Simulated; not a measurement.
# Si3O: phonon spectrum

The task, for Si3O: compute its response, tighten the relaxation for response calculations and test dynamical stability over the zone.

Program: an electronic-structure code. Level of theory: DFT PBEsol, scalar-relativistic, plane waves, PAW. These are calculated values, not measurements.

4 further runs of the same task are left out: 4 set aside as unsound or not needed.

## 1. The structure to begin with

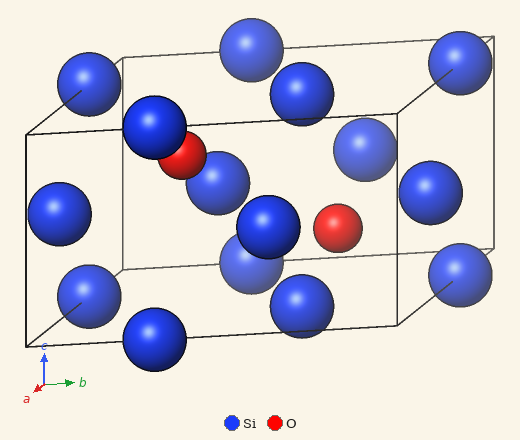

Start, viewed slightly off an axis; silicon blue, oxygen red. Atoms on the faces are drawn again on the opposite ones.

Coordinates:

```
CELL_PARAMETERS angstrom
6.05491 0.00000 0.00000
-3.02745 5.24370 0.00000
0.00000 0.00000 3.41113
ATOMIC_POSITIONS crystal
Si 0.34670 0.00000 0.00000
Si 0.34670 0.34670 0.50000
Si 0.00000 0.34670 0.00000
Si 0.65330 0.00000 0.50000
Si 0.65330 0.65330 0.00000
Si 0.00000 0.65330 0.50000
O 0.33333 0.66667 0.25000
O 0.66667 0.33333 0.75000
```

This is a trial structure built by rule; it need not be a known or stable form of this composition.

This cell was relaxed beforehand with the same method: volume 13.54 Å³/atom, gap on the mesh none (metal).

It is a trial structure (swap of Zr by Si in Zr3O), so another structure or a mixture of phases may lie lower.

## 2. A stricter relaxation, with the smearing for a metal

Response runs need a geometry at rest under their own mesh and occupations; hence this stricter relaxation.

File input.yaml:

```yaml
crystal:
  lattice:
    - [6.0549055054, 0.0, 0.0]
    - [-3.0274527527, 5.2437019852, 0.0]
    - [0.0, 0.0, 3.4111280102]
  atoms:
    - { symbol: Si, position: [0.3466960189, 0.0, 0.0] }
    - { symbol: Si, position: [0.3466960189, 0.3466960189, 0.5] }
    - { symbol: Si, position: [0.0, 0.3466960189, 0.0] }
    - { symbol: Si, position: [0.6533039811, 0.0, 0.5] }
    - { symbol: Si, position: [0.6533039811, 0.6533039811, 0.0] }
    - { symbol: Si, position: [0.0, 0.6533039811, 0.5] }
    - { symbol: O, position: [0.3333333333, 0.6666666667, 0.25] }
    - { symbol: O, position: [0.6666666667, 0.3333333333, 0.75] }
basis:
  ecutwfc: 420
kpoints:
  mp_grid: { grid: [6, 6, 12] }
hamiltonian:
  xc: pbesol
scf:
  occupations: { method: fermi_dirac, width: 0.15 }
output:
  forces: true
  stress: true
  eigenvalues: true
relax:
  adjacent_minimum: "off"
  f_tol: 0.001
  max_steps: 60
  cell: { stress_tol: 0.01 }
```

The run is started by

```
$ dft run input.yaml --threads 4 --pin off --max-ram 12288MiB --backend cpu --events-out ev --progress --plain --runs-dir out
```

Log:

```text
Warning: RAYON_NUM_THREADS=4 ignored (pool sized by the plan → 4); use --threads N
band count auto-derived: 27 (N_el = 36.0; filled up to band 18; 26 by the electrons, moments and atoms)
Engine: dft, x86_64-unknown-linux-gnu
Pseudopotentials: kind: paw
Pseudopotential: Si, paw, valence charge 4, recommended cutoff 420 eV (normal), Si.paw
Pseudopotential: O, paw, valence charge 6, recommended cutoff 420 eV (normal), O.paw
Functional definition: PBEsol
  exchange = pbesol_x
  correlation = pbesol_c
Crystal: 8 atoms, lattice volume = 108.304 Å³
Basis set: ecut = 420 eV, 2117 PW (Γ), exchange–correlation on 90×90×48 points (8 copies of the dense FFT grid, shifted against one another)
Bands: 27, of which v1, the nominal top of the filled ones, is band 18 counted from 1 (17 counted from 0)
Symmetry: 12 space group operations
Space group: P6322 (ITA 182), of the structure as read, at distance tolerance 4.8e-5 Å
k-points: 49 of 432 (time reversal used)
Non-local potential: Si, projectors of the file, l = 0: 2, l = 1: 2, l = 2: 2
Non-local potential: O, projectors of the file, l = 0: 2, l = 1: 2, l = 2: 1
PAW form: soft (Blöchl's): semilocal exchange-correlation on the pseudo side does not see the compensation charge
PAW frozen core: Si, regenerated for the run's functional, and the local potential with it (the file was generated under x = pbe(κ = 0.804, μ = 0.2195149727645171), c = pbe(β = 0.06672455060314922))
PAW frozen core: O, regenerated for the run's functional, and the local potential with it (the file was generated under x = pbe(κ = 0.804, μ = 0.2195149727645171), c = pbe(β = 0.06672455060314922))
PAW one-centre angular grid: Si, 110 points (default); XC on 64 Gauss nodes
PAW one-centre angular grid: O, 110 points (default); XC on 64 Gauss nodes
Initial density: superposition of atomic densities (neutral atoms: chi_scale 0, normalization atom), corrected by the library's trained network
Initial wavefunctions: pseudopotential atomic-orbital guess
Functional: x = pbesol(κ = 0.804, μ = 0.12345679012345678), c = pbesol(β = 0.046)
SCF iter   1: F=—  HF=-4845.128427 eV  |F-HF|=—  |Δ(HF+E_count)|=         —  Δρ=1.38e-2  dr2=1.96e-1  ethr=1.77e-3  ⟨swp⟩=7.1  Hψ=7304  notcnv=0  defer=1
preconditioner: auto → Kerker (q_TF=auto, 2.271 Å⁻¹)  [metal: Δε(μ)=0.023 eV  Ē_g=10.038 eV  σ=0.150 eV  W_gap=0.04  n_scr=26 (ndim 8)  ℏωp=21.4 eV  f_vac=0.000  D(μ)=2.48/eV (n_scr^D=8)]
SCF iter   2: F=—  HF=-4845.099321 eV  |F-HF|=—  |Δ(HF+E_count)|=   2.91e-2  Δρ=5.12e-3  dr2=3.54e-2  ethr=5.46e-4  ⟨swp⟩=1.0  Hψ=1716  notcnv=0
SCF iter   3: F=—  HF=-4845.093560 eV  |F-HF|=—  |Δ(HF+E_count)|=   5.76e-3  Δρ=1.01e-3  dr2=2.11e-3  ethr=9.83e-5  ⟨swp⟩=2.3  Hψ=1909  notcnv=0
SCF iter   4: F=—  HF=-4845.093004 eV  |F-HF|=—  |Δ(HF+E_count)|=   5.56e-4  Δρ=2.13e-4  dr2=8.47e-5  ethr=5.87e-6  ⟨swp⟩=2.7  Hψ=2169  notcnv=0
SCF iter   5: F=—  HF=-4845.092962 eV  |F-HF|=—  |Δ(HF+E_count)|=   4.20e-5  Δρ=7.12e-5  dr2=8.11e-6  ethr=2.35e-7  ⟨swp⟩=2.4  Hψ=2024  notcnv=0
SCF iter   6: F=—  HF=-4845.092961 eV  |F-HF|=—  |Δ(HF+E_count)|=   7.34e-7  Δρ=1.21e-5  dr2=2.23e-7  ethr=2.25e-8  ⟨swp⟩=2.7  Hψ=2261  notcnv=0
SCF iter   7: F=-4845.092961 eV  HF=-4845.092961 eV  |F-HF|=6.98e-10  |Δ(HF+E_count)|=   5.27e-9  Δρ=2.48e-6  dr2=6.33e-9  ethr=2.78e-10  ⟨swp⟩=5.9  Hψ=5682  notcnv=0
SCF 1 converged in 7 iterations: F = -4845.092961 eV  dr2 = 6.33e-9
relax step   1: F+E_penalty+E_count = -4845.09296080 eV  Δ(F+E_penalty+E_count) = +0.000e0 eV  max|allowed force component| = 8.808e-4 eV/Å  Δτ_max = 0.0000 Å  P = +0.142 GPa  Ω = 108.304 Å³  (7 SCF iters, dr2 threshold 1.00e-7 eV, accepted)
Crystal: 8 atoms, lattice volume = 108.587 Å³
Basis set: ecut = 420 eV, 2141 PW (Γ), exchange–correlation on 90×90×48 points (8 copies of the dense FFT grid, shifted against one another)
Initial density: handed on by an earlier stage of this run
Initial wavefunctions: those handed on with the density
iter 1 solved again at ethr=1.50e-6 eV; its pass at ethr=3.10e-3 eV (dr2=5.39e-4 eV) is discarded
SCF iter   1: F=—  HF=-4845.095115 eV  |F-HF|=—  |Δ(HF+E_count)|=         —  Δρ=7.19e-4  dr2=4.46e-4  ethr=1.50e-6  ⟨swp⟩=2.3  Hψ=7483  notcnv=0
preconditioner: auto → Kerker (q_TF=auto, 2.270 Å⁻¹)  [metal: Δε(μ)=0.025 eV  Ē_g=10.107 eV  σ=0.150 eV  W_gap=0.04  n_scr=26 (ndim 8)  ℏωp=21.4 eV  f_vac=0.000  D(μ)=2.50/eV (n_scr^D=8)]
SCF iter   2: F=—  HF=-4845.095026 eV  |F-HF|=—  |Δ(HF+E_count)|=   8.89e-5  Δρ=3.79e-4  dr2=1.31e-4  ethr=1.24e-6  ⟨swp⟩=1.0  Hψ=1323  notcnv=0
SCF iter   3: F=—  HF=-4845.095004 eV  |F-HF|=—  |Δ(HF+E_count)|=   2.19e-5  Δρ=7.16e-5  dr2=7.07e-6  ethr=3.63e-7  ⟨swp⟩=1.0  Hψ=1323  notcnv=0
iter 4 did not close the SCF: its close was put off for the readings that it lacked (scf_convergence_deferred on its scf_iter line)
SCF iter   4: F=-4845.095002 eV  HF=-4845.095003 eV  |F-HF|=1.45e-7  |Δ(HF+E_count)|=   1.23e-6  Δρ=1.84e-5  dr2=5.84e-7  ethr=1.96e-8  ⟨swp⟩=1.9  Hψ=1735  notcnv=0
iter 5 did not close the SCF: its close was put off for the readings that it lacked (scf_convergence_deferred on its scf_iter line)
SCF iter   5: F=-4845.095003 eV  HF=-4845.095003 eV  |F-HF|=6.55e-9  |Δ(HF+E_count)|=   2.34e-8  Δρ=3.70e-6  dr2=1.51e-8  ethr=1.62e-9  ⟨swp⟩=2.7  Hψ=2113  notcnv=0
SCF iter   6: F=-4845.095003 eV  HF=-4845.095003 eV  |F-HF|=6.03e-10  |Δ(HF+E_count)|=   1.26e-9  Δρ=7.53e-7  dr2=1.52e-9  ethr=4.19e-11  ⟨swp⟩=1.5  Hψ=4099  notcnv=0
SCF 2 converged in 6 iterations: F = -4845.095003 eV  dr2 = 1.52e-9
relax step   2: F+E_penalty+E_count = -4845.09500260 eV  Δ(F+E_penalty+E_count) = -2.042e-3 eV  max|allowed force component| = 9.321e-3 eV/Å  Δτ_max = 0.0002 Å  P = -0.109 GPa  Ω = 108.587 Å³  energy of the carried Pulay correction = -5.753e-4 eV  (6 SCF iters, dr2 threshold 8.00e-7 eV, accepted)
Crystal: 8 atoms, lattice volume = 108.520 Å³
iter 1 solved again at ethr=1.50e-7 eV; its pass at ethr=3.10e-3 eV (dr2=5.39e-5 eV) is discarded
SCF iter   1: F=—  HF=-4845.095302 eV  |F-HF|=—  |Δ(HF+E_count)|=         —  Δρ=2.38e-4  dr2=4.21e-5  ethr=1.50e-7  ⟨swp⟩=2.3  Hψ=7055  notcnv=0
preconditioner: auto → Kerker (q_TF=auto, 2.270 Å⁻¹)  [metal: Δε(μ)=0.030 eV  Ē_g=10.115 eV  σ=0.150 eV  W_gap=0.05  n_scr=26 (ndim 8)  ℏωp=21.4 eV  f_vac=0.000  D(μ)=2.49/eV (n_scr^D=8)]
SCF iter   2: F=—  HF=-4845.095266 eV  |F-HF|=—  |Δ(HF+E_count)|=   3.63e-5  Δρ=1.34e-4  dr2=1.56e-5  ethr=1.17e-7  ⟨swp⟩=1.0  Hψ=1323  notcnv=0
SCF iter   3: F=—  HF=-4845.095263 eV  |F-HF|=—  |Δ(HF+E_count)|=   2.73e-6  Δρ=2.12e-5  dr2=7.26e-7  ethr=4.32e-8  ⟨swp⟩=1.0  Hψ=1323  notcnv=0
iter 4 did not close the SCF: its close was put off for the readings that it lacked (scf_convergence_deferred on its scf_iter line)
SCF iter   4: F=-4845.095263 eV  HF=-4845.095263 eV  |F-HF|=4.43e-8  |Δ(HF+E_count)|=   1.63e-7  Δρ=6.05e-6  dr2=9.38e-8  ethr=2.02e-9  ⟨swp⟩=2.1  Hψ=1975  notcnv=0
iter 5 did not close the SCF: its close was put off for the readings that it lacked (scf_convergence_deferred on its scf_iter line)
SCF iter   5: F=-4845.095263 eV  HF=-4845.095263 eV  |F-HF|=7.19e-11  |Δ(HF+E_count)|=   1.15e-8  Δρ=1.23e-6  dr2=1.36e-9  ethr=2.61e-10  ⟨swp⟩=2.1  Hψ=1764  notcnv=0
SCF iter   6: F=-4845.095263 eV  HF=-4845.095263 eV  |F-HF|=3.64e-11  |Δ(HF+E_count)|=  8.19e-11  Δρ=2.97e-7  dr2=1.75e-10  ethr=3.77e-12  ⟨swp⟩=1.3  Hψ=4084  notcnv=0
SCF 3 converged in 6 iterations: F = -4845.095263 eV  dr2 = 1.75e-10
relax step   3: F+E_penalty+E_count = -4845.09526267 eV  Δ(F+E_penalty+E_count) = -2.601e-4 eV  max|allowed force component| = 4.953e-3 eV/Å  Δτ_max = 0.0002 Å  P = -0.020 GPa  Ω = 108.520 Å³  energy of the carried Pulay correction = -5.369e-4 eV  (6 SCF iters, dr2 threshold 9.85e-8 eV, accepted)
[... 12 lines left out ...]
relax step   4: F+E_penalty+E_count = -4845.09528093 eV  Δ(F+E_penalty+E_count) = -1.826e-5 eV  max|allowed force component| = 3.155e-3 eV/Å  Δτ_max = 0.0003 Å  P = -0.003 GPa  Ω = 108.514 Å³  energy of the carried Pulay correction = -5.266e-4 eV  (6 SCF iters, dr2 threshold 1.86e-9 eV, accepted)
[... 11 lines left out ...]
relax step   5: F+E_penalty+E_count = -4845.09525222 eV  Δ(F+E_penalty+E_count) = +2.871e-5 eV  max|allowed force component| = 1.497e-4 eV/Å  Δτ_max = 0.0008 Å  P = +0.002 GPa  Ω = 108.539 Å³  energy of the carried Pulay correction = -5.630e-4 eV  (6 SCF iters, dr2 threshold 6.22e-10 eV, accepted)
[... 17 lines left out ...]
relax step   6: F+E_penalty+E_count = -4845.09591636 eV  Δ(F+E_penalty+E_count) = -6.641e-4 eV  max|allowed force component| = 1.563e-4 eV/Å  Δτ_max = 0.0000 Å  P = +0.011 GPa  Ω = 108.539 Å³  stress off target by 3.95e-2 GPa  SCF on the basis re-selected at this cell (its energy is not comparable with the rows above)  (9 SCF iters)
[... 12 lines left out ...]
relax step   7: F+E_penalty+E_count = -4845.09588726 eV  Δ(F+E_penalty+E_count) = +2.910e-5 eV  max|allowed force component| = 6.380e-6 eV/Å  Δτ_max = 0.0002 Å  P = +0.001 GPa  Ω = 108.557 Å³  energy of the carried Pulay correction = -3.452e-5 eV  (6 SCF iters, dr2 threshold 3.90e-9 eV, accepted)
iter 1 solved again at ethr=1.56e-7 eV; its pass at ethr=3.10e-3 eV (dr2=5.60e-5 eV) is discarded
SCF iter   1: F=—  HF=-4845.095934 eV  |F-HF|=—  |Δ(HF+E_count)|=         —  Δρ=1.48e-6  dr2=6.14e-10  ethr=1.56e-7  ⟨swp⟩=3.0  Hψ=10733  notcnv=0
eigensolver tolerance schedule: the retry pair's looser diagonalisation over-reported the residual by 91230.97 of it (diagonalisation noise at an unbounded share of the residual, at the tolerance the schedule requests for it); recorded, not acted on — ethr = c·dr2/N_el stays at c = 1.0e-1
SCF iter   2: F=—  HF=-4845.095903 eV  |F-HF|=—  |Δ(HF+E_count)|=   3.13e-5  Δρ=9.67e-7  dr2=1.94e-10  ethr=1.71e-12  ⟨swp⟩=4.0  Hψ=3576  notcnv=0
SCF iter   3: F=—  HF=-4845.095903 eV  |F-HF|=—  |Δ(HF+E_count)|=  1.35e-10  Δρ=5.51e-7  dr2=6.02e-11  ethr=1.00e-12  ⟨swp⟩=1.0  Hψ=1323  notcnv=0
iter 4 did not close the SCF: its close was put off for the readings that it lacked (scf_convergence_deferred on its scf_iter line)
SCF iter   4: F=-4845.095903 eV  HF=-4845.095903 eV  |F-HF|=9.09e-13  |Δ(HF+E_count)|=  7.19e-11  Δρ=2.23e-8  dr2=3.03e-13  ethr=1.00e-12  ⟨swp⟩=1.0  Hψ=1323  notcnv=0
iter 5 did not close the SCF: its close was put off for the readings that it lacked (scf_convergence_deferred on its scf_iter line)
SCF iter   5: F=-4845.095903 eV  HF=-4845.095903 eV  |F-HF|=9.09e-13  |Δ(HF+E_count)|=    0.00e0  Δρ=7.43e-9  dr2=4.17e-14  ethr=1.00e-12  ⟨swp⟩=1.0  Hψ=1323  notcnv=0
iter 6 did not close the SCF: its close was put off for the readings that it lacked (scf_convergence_deferred on its scf_iter line)
SCF iter   6: F=-4845.095903 eV  HF=-4845.095903 eV  |F-HF|=0.00e0  |Δ(HF+E_count)|=  9.09e-13  Δρ=2.54e-9  dr2=3.62e-15  ethr=1.00e-12  ⟨swp⟩=1.0  Hψ=1323  notcnv=0
iter 7 did not close the SCF: its close was put off for the readings that it lacked (scf_convergence_deferred on its scf_iter line)
SCF iter   7: F=-4845.095903 eV  HF=-4845.095903 eV  |F-HF|=1.82e-12  |Δ(HF+E_count)|=  1.82e-12  Δρ=6.33e-10  dr2=2.81e-16  ethr=1.00e-12  ⟨swp⟩=1.0  Hψ=1323  notcnv=0
SCF iter   8: F=-4845.095903 eV  HF=-4845.095903 eV  |F-HF|=9.09e-13  |Δ(HF+E_count)|=    0.00e0  Δρ=2.02e-10  dr2=1.84e-17  ethr=1.00e-12  ⟨swp⟩=2.4  Hψ=3505  notcnv=0
SCF 8 converged in 8 iterations: F = -4845.095903 eV  dr2 = 1.84e-17
relax step   8: F+E_penalty+E_count = -4845.09590279 eV  Δ(F+E_penalty+E_count) = -1.553e-5 eV  max|allowed force component| = 8.639e-6 eV/Å  Δτ_max = 0.0000 Å  P = +0.001 GPa  Ω = 108.557 Å³  stress off target by 3.36e-3 GPa  SCF on the basis re-selected at this cell (its energy is not comparable with the rows above)  (8 SCF iters)
basis re-selected at this cell: Δ(F+E_penalty+E_count) = -1.553e-5 eV, ΔP = +0.000 GPa vs the last step (what re-selecting the basis moved, of the pressure what is left beyond the Pulay correction that the steps carried, after the strain that the cell walked since its last selection, with what the two solves' SCF thresholds leave and, on support functions, any second-order correction that the steps lacked; it is no measure of the basis error at this ecutwfc). This SCF's stress stands 3.36e-3 GPa from its target on what of the cell is left free (relax.cell.stress_tol is 1.00e-2 GPa) and its largest allowed force component is 8.64e-6 eV/Å (relax.f_tol is 1.00e-3 eV/Å): within both
SCF converged after 8 iterations
Free energy (F): -4845.095903 eV
Harris-Foulkes:  -4845.095903 eV  (|F-HF|=9.09e-13)
Internal energy: -4844.906899 eV  (E = F + TS)
E sigma→0 (E₀):  -4845.001401 eV
Entropy (-TS):   -0.189004 eV (-23.626 meV/atom)
Fermi energy:    9.352116 eV
--- Per-component energies (eV) ---
  E_band       = 78.080605
  E_kinetic    = 591.647961
  E_local      = -1009.184850  (includes V_loc(G=0)·N_el)
  E_nonlocal   = 249.563379
  E_hartree    = 399.375527
  E_xc         = -477.068326
  E_vxc        = -472.055894  (∫ρ·V_xc dr)
  E_paw        = -3292.624935  (= ΣΔE_a)
  E_vpaw       = -80.645810  (= ΣTr[D̂ρ^β])
  E_aug_tail   = 0.004766  (compensation charges beyond the density's cutoff)
  E_ewald      = -1306.880360
  E_core_change = 0.259940  (= ΣΔE_core)
  E_smearing   = -0.189004  (= −TS)
  E_closure    = -0.000000  (closes the sum)
  Σ components = -4845.095903   (vs F -4845.095903, Δ=0.00e0)
--- Forces (eV/Å), atoms counted from 1 ---
  atom   1  Si    -0.00000864    -0.00000000    -0.00000000
  atom   2  Si    -0.00000432    -0.00000748     0.00000000
  atom   3  Si     0.00000432    -0.00000748     0.00000000
  atom   4  Si     0.00000864     0.00000000     0.00000000
  atom   5  Si     0.00000432     0.00000748    -0.00000000
  atom   6  Si    -0.00000432     0.00000748    -0.00000000
  atom   7  O      0.00000000    -0.00000000     0.00000000
  atom   8  O     -0.00000000     0.00000000    -0.00000000
  max |Σ_I F_I| component: 1.72e-16 eV/Å
--- Stress (GPa, compression-positive) ---
        0.000219      -0.000000       0.000000
       -0.000000       0.000219      -0.000000
        0.000000      -0.000000       0.003360
  P = ⅓ Tr σ = 0.0013 GPa (0.013 kbar)
--- Band table (eV; the first three rows and the last of 49) ---
  k-point 0: bands = ["-11.4261", "-10.9328", "-1.4982", "-1.4982", "-1.2828", "-0.0109", "-0.0109", "3.4959", "4.1998", "4.3836", "4.3836", "5.7459", "6.2367", "7.0689", "7.0689", "9.5705", "9.5705", "9.6038", "11.0748", "11.1348", "11.1348", "12.2519", "12.2519", "13.1246", "13.1246", "13.2717", "13.8255"]
  k-point 1: bands = ["-11.4043", "-10.9266", "-1.4459", "-1.4163", "-1.2539", "0.0130", "0.0822", "3.1003", "4.0513", "4.2542", "4.4392", "5.9579", "6.5800", "6.8531", "7.1122", "9.1240", "9.6165", "9.6548", "10.2846", "10.4842", "11.1640", "11.4417", "11.5731", "13.5428", "14.0149", "14.0929", "14.7329"]
  k-point 2: bands = ["-11.3424", "-10.9112", "-1.2640", "-1.2008", "-1.1709", "0.1389", "0.2902", "2.3016", "3.7800", "4.0265", "4.4158", "6.4417", "6.4426", "6.9455", "6.9604", "8.6304", "9.1938", "9.4791", "9.7203", "9.8035", "10.0369", "10.5560", "11.9090", "13.7258", "14.9657", "15.2839", "15.5557"]
  k-point 48: bands = ["-10.9537", "-10.9537", "-0.8282", "-0.8282", "-0.1463", "-0.1463", "2.0792", "2.0792", "2.7777", "2.7777", "4.1954", "4.1954", "6.8302", "6.8302", "6.9456", "6.9456", "7.7970", "7.7970", "8.0238", "8.0238", "10.4868", "10.4868", "12.7912", "12.7912", "13.3386", "13.3386", "15.0424"]
--- Relaxed structure (6 steps of the walk, 6 accepted, 2 SCFs on fresh bases) ---
  F+E_penalty+E_count = -4845.09590279 eV   max|allowed force component| = 8.639e-6 eV/Å   (the final SCF, on the basis selected at the relaxed cell)
  cell:  # Å, volume = 108.5574 Å³
    - [6.034238998701091, -8.154777908939906e-34, -1.2232166863409855e-34]
    - [-3.0171194993505455, 5.225804265381918, 3.7013404568914122e-34]
    - [1.6079436683296233e-34, -2.297062383328033e-35, 3.442577838981826]
  atoms:
    - { symbol: Si, position: [0.3469646859750645, -1.0578555934150193e-34, -8.7866197544926e-34] }
    - { symbol: Si, position: [0.34696468597506447, 0.34696468597506447, 0.49999999999999994] }
    - { symbol: Si, position: [-2.7755575615628914e-17, 0.34696468597506447, -1.4240028835719681e-33] }
    - { symbol: Si, position: [0.6530353140249356, -9.96641526526628e-35, 0.49999999999999994] }
    - { symbol: Si, position: [0.6530353140249356, 0.6530353140249355, 2.4045578893067595e-33] }
    - { symbol: Si, position: [-5.551115123125783e-17, 0.6530353140249355, 0.49999999999999994] }
    - { symbol: O, position: [0.33333333333333326, 0.6666666666666666, 0.24999999999999997] }
    - { symbol: O, position: [0.6666666666666669, 0.3333333333333333, 0.7499999999999999] }
```

It took 77 s on 4 threads of AMD EPYC (Zen 3), shared host; peak memory 0.49 GiB.

Relaxation path:

```
step  E - E(step 1) (eV/cell)  largest force component (eV/Å)  pressure (GPa)  volume (Å³)
   1                   0.0000                          0.0009            0.14       108.30
   2                  -0.0020                          0.0093           -0.11       108.59
   3                  -0.0023                          0.0050           -0.02       108.52
   4                  -0.0023                          0.0032            0.00       108.51
   5                  -0.0023                          0.0001            0.00       108.54
   6                  -0.0030                          0.0002            0.01       108.54
   7                  -0.0029                          0.0000            0.00       108.56
   8                  -0.0029                          0.0000            0.00       108.56
```

Step 1 is the start. Steps 6, 8 each repeat the geometry before them on a plane-wave basis chosen anew, so the energy can jump there without any move.

|  | before | after | change |
| --- | --- | --- | --- |
| a (Å) | 6.055 | 6.034 | -0.3 % |
| b (Å) | 6.055 | 6.034 | -0.3 % |
| c (Å) | 3.411 | 3.443 | +0.9 % |
| volume (Å³/atom) | 13.54 | 13.57 | +0.2 % |
| shortest distance (Å) | 2.155 | 2.151 | -0.2 % |
| space group (0.01 Å) | P6_322 | P6_322 | same |

The run keeps the 12 symmetry operations of the start, so it could not have lowered the symmetry.

(Part 1 of 2 ends here.)
